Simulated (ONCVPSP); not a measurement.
Run report: Au, pseudopotential generation

System: gold (Au, Z = 79), core [Kr] 4d10 4f14 5s2, reference valence 5p6 5d8 (an ion of charge +3), valence charge 17.
Method: ONCV potential, PBE, scalar-relativistic, made with ONCVPSP 4.0.1.

**The input**
```
# ATOM AND REFERENCE CONFIGURATION
# atsym  z   nc   nv     iexc    psfile
  Au 79.00   11    2        4      upf
#
#   n    l    f
    1    0    2.00
    2    0    2.00
    2    1    6.00
    3    0    2.00
    3    1    6.00
    3    2   10.00
    4    0    2.00
    4    1    6.00
    4    2   10.00
    4    3   14.00
    5    0    2.00
    5    1    6.00
    5    2    8.00
#
# PSEUDOPOTENTIAL AND OPTIMIZATION
# lmax
    2
#
#   l,   rc,      ep,       ncon, nbas, qcut
    0    1.50    0.20    3    7    3.70
    1    1.65    0.00    4    7    8.50
    2    1.30    0.00    5    8    8.80
#
# LOCAL POTENTIAL
# lloc, lpopt,  rc(5),   dvloc0
    4    5    0.95    0.00
#
# VANDERBILT-KLEINMAN-BYLANDER PROJECTORs
# l, nproj, debl
    0    1    1.50
    1    2    1.00
    2    1    3.60
#
# MODEL CORE CHARGE
# icmod, fcfact, rcfact
    3    2.00    1.75
#
# LOG DERIVATIVE ANALYSIS
# epsh1, epsh2, depsh
   -5.00    5.00    0.04
#
# OUTPUT GRID
# rlmax, drl
    6.00    0.01
#
# TEST CONFIGURATIONS
# ncnf
    4
# nvcnf
#   n    l    f
    3
    5    1    6.00
    5    2   10.00
    6    0    1.00
#
    2
    5    1    6.00
    5    2   10.00
#
    2
    5    1    6.00
    5    2    9.00
#
    2
    5    1    6.00
    5    2    7.00
#
```

Hardware: 1 CPU thread, shared host.

Run as:
```bash
oncvpsp.x < Au.dat > Au.out
```

**Log (extracts)**
```
ONCVPSP  (Optimized Norm-Conservinng Vanderbilt PSeudopotential)
scalar-relativistic version 4.0.1

#   n    l    f        energy (Ha)
    1    0    2.00    -2.9702770E+03
    2    0    2.00    -5.2517380E+02
    2    1    6.00    -4.5411922E+02
    3    0    2.00    -1.2498366E+02
    3    1    6.00    -1.0437852E+02
    3    2   10.00    -8.2392472E+01
    4    0    2.00    -2.8181947E+01
    4    1    6.00    -2.1426871E+01
    4    2   10.00    -1.3323102E+01
    4    3   14.00    -4.3267358E+00
    5    0    2.00    -5.3159918E+00
    5    1    6.00    -3.5161866E+00
    5    2    8.00    -1.4930647E+00

Reference configufation results
  iterations    21
  all-electron total energy (Ha)   -1.90095003D+04

Begin loop to  construct optimized pseudo wave functions
and semi-local pseudopoentials for all angular momenta

WARNING wellstate: moderately localized bound state found for n= 6 l=  0
WARNING scattering state with energy  0.05000000
WARNING will be used for the first projector

   Wellstate for l =  0  n =  8
     eigenvalue =   0.0500
     asymptotic potential =   0.5500
     half-point radius =  5.9843

Calculating optimized projector #   1

 for l=   0

    Fraction of norm inside rc  0.027941
    Optimizing pswf for qcut=   3.71 a_B^-1,  ecut=   6.88 Ha
    Residual kinetic energy error=  2.62D-03 Ha
 ERROR pspot:  first pseudo wave function has node,          program will stop
 ERROR pspot: try changing psp parameters for this l
```

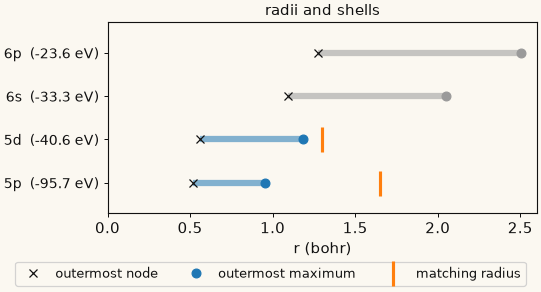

**Figure 1.** Outer shells of the all-electron reference atom: each bar runs from the outermost node (or the nucleus) to the outermost maximum of u(r); the tick is the radius chosen for the pseudo-wave. Shells without a tick have no pseudo-wave of their own. Levels, nodes and maxima are from ld1.x, scalar-relativistic.

- Radii against the shells: 5p: 1.65 bohr, outside the maximum; 5d: 1.30 bohr, outside the maximum.

**Outcome**

- outcome: ended with an error

**Diagnosis**

The generator stopped with the message “ERROR pspot: first pseudo wave function has node, program will stop”. In words: the optimised pseudo-wave of the first projector has a node, so the radial equation cannot be inverted for a potential. It was at work on the s channel when it stopped.

Run time: the ONCVPSP run behind this lasted 0.43 s of wall time on one thread (processor not recorded).
